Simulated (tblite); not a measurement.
# AlH3S (SMILES [AlH2][SH]) at GFN1-xTB (ddPCM ε = 2.38)

What is the vertical electron affinity of AlH3S at GFN1-xTB (ddPCM ε = 2.38)? 

Program for the calculation: tblite 0.8.0.

5 further runs of the same task are left out: 5 set aside as unsound or not needed.

### Step 1. Starting point

AlH3S: 5 atoms, total charge 0, spin state singlet. SMILES: `[AlH2][SH]`. The coordinates come from a PBE0-D4/def2-TZVP relaxation.

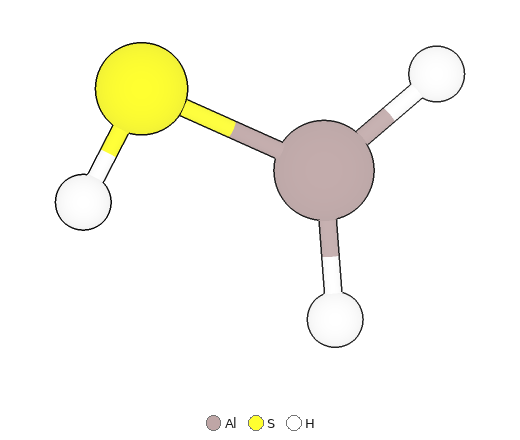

The structure, seen from a chosen angle (aluminium light grey, sulfur yellow, hydrogen white).

### Step 2. Energy and forces at GFN1-xTB (ddPCM ε = 2.38)

Input file xtb_job.py:

```python
import json
import numpy as np
from tblite.interface import Calculator

symbols = ["Al", "S", "H", "H", "H"]
numbers = np.array([13, 16, 1, 1, 1])
positions = np.array([  # bohr
    [-1.164260, -0.121320, -0.343363],
    [2.133690, -0.648365, 2.072274],
    [-3.744870, -1.228511, 0.663483],
    [-0.833558, 1.315249, -2.941170],
    [3.703296, 0.543863, 0.470542],
])

xtb = Calculator("GFN1-xTB", numbers, positions, charge=0, uhf=0)
xtb.set("mixer-damping", 0.05)
xtb.add("spin-polarization", 0.5)
xtb.add("ddX-solvation", 2.38, "pcm")
sp = xtb.singlepoint()

print(f"total energy: {sp.get('energy') * 627.5095:.8f} kcal/mol")
eps = np.atleast_2d(sp.get("orbital-energies")) * 27.211386
occ = np.atleast_2d(sp.get("orbital-occupations"))
filled = occ.sum(axis=0) if eps.shape[0] == 1 else occ[0]
homo = np.nonzero(filled > 0.5)[0].max()
print("  MO   occupation   energy/eV")
for i in range(max(0, homo - 4), min(eps.shape[1], homo + 5)):
    print(f"{i + 1:4d} {filled[i]:10.4f} {eps[0, i]:12.4f}")
mu = sp.get("dipole") * 2.541746
print(f"dipole: {np.linalg.norm(mu):.4f} D, components " + " ".join(f"{c:.4f}" for c in mu))
q = sp.get("charges")
g = sp.get("gradient")
print("atom     charge      dE/dx        dE/dy        dE/dz   (Eh/bohr)")
for i, s in enumerate(symbols):
    print(f"{s:<2}{i + 1:<3} {q[i]:9.4f} {g[i, 0]:12.7f} {g[i, 1]:12.7f} {g[i, 2]:12.7f}")
print(f"gradient norm {np.linalg.norm(g):.6f} Eh/bohr")
out = {k: np.asarray(sp.get(k)).tolist() for k in ("energy", "gradient", "charges", "dipole", "orbital-energies", "orbital-occupations")}
out.update(symbols=symbols, positions=(positions * 0.529177210903).tolist())
json.dump(out, open("results.json", "w"))
```

The run is started by

```
python xtb_job.py
```

Standard output:

```text
------------------------------------------------------------
  cycle        total energy    energy error   density error
------------------------------------------------------------
      1     -6.617642149625  -6.6418357E+00   2.4228971E-01
      2     -6.622193261326  -4.5511117E-03   2.2472059E-01
      3     -6.632945915038  -1.0752654E-02   7.2099390E-02
      4     -6.637656412321  -4.7104973E-03   6.1821163E-02
      5     -6.639845473034  -2.1890607E-03   1.4234073E-02
      6     -6.639915032077  -6.9559043E-05   1.1171979E-02
      7     -6.640026870226  -1.1183815E-04   1.7527833E-03
      8     -6.640027336170  -4.6594410E-07   1.7556182E-03
      9     -6.640031681232  -4.3450625E-06   5.9313253E-05
     10     -6.640031667407   1.3825607E-08   1.1738434E-04
     11     -6.640031687946  -2.0539339E-08   1.6714323E-05
------------------------------------------------------------

 total:                                   0.097 sec
total energy: -4166.68296449 kcal/mol
  MO   occupation   energy/eV
   2     1.0000     -14.3852
   3     1.0000     -14.1517
   4     1.0000     -12.2170
   5     1.0000     -11.7889
   6     1.0000     -11.5379
   7     0.0000      -5.9366
   8     0.0000      -3.8734
   9     0.0000      -3.4525
  10     0.0000      -2.6087
dipole: 1.4872 D, components 0.1285 0.7109 -1.2999
atom     charge      dE/dx        dE/dy        dE/dz   (Eh/bohr)
Al1      0.3344   -0.0067111    0.0014655   -0.0056772
S 2     -0.2300    0.0059697   -0.0054837    0.0129791
H 3     -0.1301   -0.0061879   -0.0041769    0.0053087
H 4     -0.1333    0.0039627    0.0046597   -0.0071906
H 5      0.1591    0.0029666    0.0035354   -0.0054200
gradient norm 0.023180 Eh/bohr
```

It took 0.22 s on 1 thread of Arm Neoverse V2, shared host.

### Step 3. The doublet anion, same level

Input file calc.py:

```python
import json
import numpy as np
from tblite.interface import Calculator

symbols = ["Al", "S", "H", "H", "H"]
numbers = np.array([13, 16, 1, 1, 1])
positions = np.array([  # bohr
    [-1.164260, -0.121320, -0.343363],
    [2.133690, -0.648365, 2.072274],
    [-3.744870, -1.228511, 0.663483],
    [-0.833558, 1.315249, -2.941170],
    [3.703296, 0.543863, 0.470542],
])

calc = Calculator("GFN1-xTB", numbers, positions, charge=-1, uhf=1)
calc.set("mixer-damping", 0.05)
calc.add("spin-polarization", 0.5)
calc.add("ddX-solvation", 2.38, "pcm")
wfn = calc.singlepoint()

print(f"E(total): {wfn.get('energy'):.8f} Eh")
eps = np.atleast_2d(wfn.get("orbital-energies")) * 27.211386
occ = np.atleast_2d(wfn.get("orbital-occupations"))
filled = occ.sum(axis=0) if eps.shape[0] == 1 else occ[0]
homo = np.nonzero(filled > 0.5)[0].max()
print("  MO   occupation   energy/eV")
for i in range(max(0, homo - 4), min(eps.shape[1], homo + 5)):
    print(f"{i + 1:4d} {filled[i]:10.4f} {eps[0, i]:12.4f}")
mu = wfn.get("dipole") * 2.541746
print(f"dipole: {np.linalg.norm(mu):.4f} D, components " + " ".join(f"{c:.4f}" for c in mu))
q = wfn.get("charges")
g = wfn.get("gradient")
print("atom     charge      dE/dx        dE/dy        dE/dz   (Eh/bohr)")
for i, s in enumerate(symbols):
    print(f"{s:<2}{i + 1:<3} {q[i]:9.4f} {g[i, 0]:12.7f} {g[i, 1]:12.7f} {g[i, 2]:12.7f}")
print(f"gradient norm {np.linalg.norm(g):.6f} Eh/bohr")
out = {k: np.asarray(wfn.get(k)).tolist() for k in ("energy", "gradient", "charges", "dipole", "orbital-energies", "orbital-occupations")}
out.update(symbols=symbols, positions=(positions * 0.529177210903).tolist())
json.dump(out, open("results.json", "w"))
```

The run is started by

```
python calc.py
```

Standard output:

```text
------------------------------------------------------------
  cycle        total energy    energy error   density error
------------------------------------------------------------
      1     -6.797356563085  -6.8215501E+00   2.4866139E-01
      2     -6.798281127689  -9.2456460E-04   2.3514014E-01
      3     -6.802881940046  -4.6008124E-03   3.0120965E-02
      4     -6.803196387898  -3.1444785E-04   2.5622863E-02
      5     -6.803686205035  -4.8981714E-04   7.2311397E-03
      6     -6.803747487042  -6.1282007E-05   1.9490609E-03
      7     -6.803751376435  -3.8893923E-06   8.1843120E-04
      8     -6.803751563532  -1.8709722E-07   3.1814266E-04
      9     -6.803751611315  -4.7783356E-08   2.2657109E-04
     10     -6.803751638605  -2.7289740E-08   5.1939350E-05
     11     -6.803751638672  -6.6962436E-11   5.0155236E-05
     12     -6.803751639238  -5.6645533E-10   1.8208519E-06
------------------------------------------------------------

 total:                                   0.099 sec
E(total): -6.80375164 Eh
  MO   occupation   energy/eV
   3     1.0000     -11.5474
   4     1.0000      -9.4672
   5     1.0000      -8.9965
   6     1.0000      -8.7385
   7     1.0000      -3.3304
   8     0.0000      -1.2982
   9     0.0000      -0.9137
  10     0.0000       0.0080
  11     0.0000       0.3802
dipole: 2.5886 D, components 2.3134 0.9621 -0.6507
atom     charge      dE/dx        dE/dy        dE/dz   (Eh/bohr)
Al1     -0.3549   -0.0067943   -0.0014551   -0.0010977
S 2     -0.2937   -0.0331305    0.0075130   -0.0276162
H 3     -0.2258    0.0459326    0.0238250   -0.0263369
H 4     -0.2338   -0.0115938   -0.0303309    0.0533571
H 5      0.1082    0.0055860    0.0004480    0.0016937
gradient norm 0.096296 Eh/bohr
```

Wall time 0.22 s (1 thread of Arm Neoverse V2, shared host).

### Step 4. What came out

Level: GFN1-xTB (ddPCM ε = 2.38).

| quantity | value |
| --- | --- |
| singlet AlH3S: total energy | -6.64003 Eh |
| singlet AlH3S: dipole moment | 1.49 D |
| singlet AlH3S: HOMO energy | -11.54 eV |
| singlet AlH3S: LUMO energy | -5.94 eV |
| singlet AlH3S: HOMO–LUMO gap | 5.60 eV |
| singlet AlH3S: largest force on an atom | 0.787 eV/Å |
| doublet anion: total energy | -6.80375 Eh |
| doublet anion: HOMO energy (as the program lists it) | -3.33 eV |
| doublet anion: LUMO energy (as the program lists it) | -1.30 eV |
| doublet anion: largest force on an atom | 3.212 eV/Å |
| vertical electron affinity (to the doublet anion) | 4.455 eV |

**Reading.** At fixed nuclei the extra electron is bound by 4.46 eV (430 kJ/mol). The largest force (singlet AlH3S) is 0.79 eV/Å: the shape isn't a stationary point for this species at this level. A minimal valence basis can't be trusted even for the sign of an electron affinity. No empirical shift is applied, and without it xTB methods put this difference several eV too high. Mulliken charges (singlet AlH3S) run from -0.23 on S2 to +0.33 on Al1. Mulliken charges (doublet anion) run from -0.35 on Al1 to +0.11 on H5.
